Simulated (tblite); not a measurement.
**Run report: C3H10PSi2, frequency calculation**

- system: C3H10PSi2, multiplicity 2
- method: GFN2-xTB harmonic vibrations, gas phase (tblite 0.8.0)

It belongs to a series of runs on one base structure; here: H removed from P.

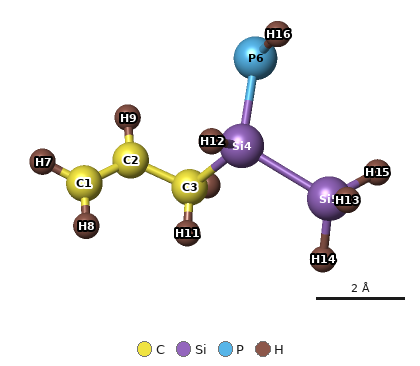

**Figure 1.** The structure (ball-and-stick view, seen at an oblique angle; atoms are numbered from 1 in the order of the input).

## Summary

```csv
quantity,value
outcome,converged
total energy,−473.5903 eV
zero-point energy,68.4450 kcal/mol
hardware,"1 CPU thread, shared host"
wall time,0.53 s
peak memory,0.18 GiB
```

## Input file
```
{"job": {"kind": "ir", "xc": "GFN2-xTB", "basis": "xTB"}, "charge": 0, "multiplicity": 2}
C      2.861556    -0.767180    -0.347463
C      2.013670    -0.021217     0.338520
C      0.644098    -0.437435     0.726005
Si    -0.656944     0.498691    -0.336252
Si    -2.777012    -0.438003     0.002544
P     -0.554703     2.625684     0.273258
H      3.838283    -0.413454    -0.629369
H      2.614181    -1.773398    -0.645595
H      2.284879     0.988385     0.623371
H      0.467486    -0.199362     1.776185
H      0.523689    -1.513179     0.598117
H     -0.246627     0.333106    -1.746043
H     -3.473530    -0.599509    -1.274812
H     -2.692725    -1.757669     0.630965
H     -3.623106     0.402362     0.850794
H     -1.230794     3.081122    -0.851637
```

The first line tells a small driver script what to run in tblite; the rest is the geometry in Å.

Command:
```bash
OMP_NUM_THREADS=1 python <driver script> task.json out
```

## What the program printed
```
mode    cm-1     km/mol
  1     -10.9      0.02
  2      31.6      0.29
  3      70.5      0.34
  4      91.2      2.89
  5      99.8      3.41
  6     142.2     10.97
  7     162.7      6.19
  8     237.8      2.02
  9     387.6     12.36
 10     411.5     16.50
 11     426.9     16.67
 12     431.8      2.62
 13     490.8      0.17
 14     554.7    103.25
 15     588.9      2.38
 16     620.2    154.70
 17     699.4     13.60
 18     741.0     14.19
 19     761.7    739.71
 20     789.9     27.14
 21     800.0    169.49
 22     805.3    124.36
 23     879.7     18.79
 24     954.1     17.67
 25    1017.6      7.63
 26    1055.2     17.38
 27    1173.4     44.27
 28    1207.8      1.60
 29    1296.6      8.23
 30    1413.1      8.98
 31    1463.6      0.27
 32    1706.6     30.86
 33    2108.2    222.53
 34    2246.3    173.29
 35    2250.4    312.34
 36    2256.1    256.27
 37    2292.8    169.17
 38    2965.3     33.59
 39    2985.8     23.41
 40    3040.5     30.83
 41    3095.0     27.17
 42    3124.5     44.98
```

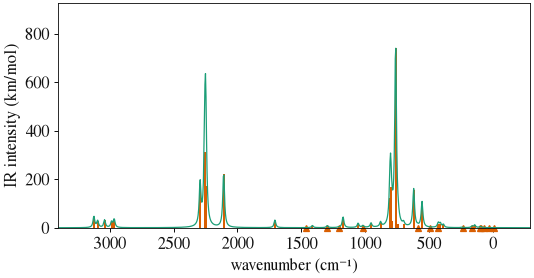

**Figure 2.** Harmonic infrared spectrum, unscaled: sticks (degenerate modes added up, dark ones marked on the axis) with a Lorentzian envelope of 16 cm⁻¹ full width, scaled to the tallest stick; imaginary modes are drawn at negative wavenumbers. 42 modes from 11i to 3124 cm⁻¹, 1 imaginary beyond 8i (11i cm⁻¹): not a clean minimum; so soft a mode can be a shallow saddle, an incomplete relaxation or noise of the force constants. The strongest line is at 762 cm⁻¹ (740 km/mol).

Hardware used: one thread of Arm Neoverse V2. The machine was shared with other jobs.
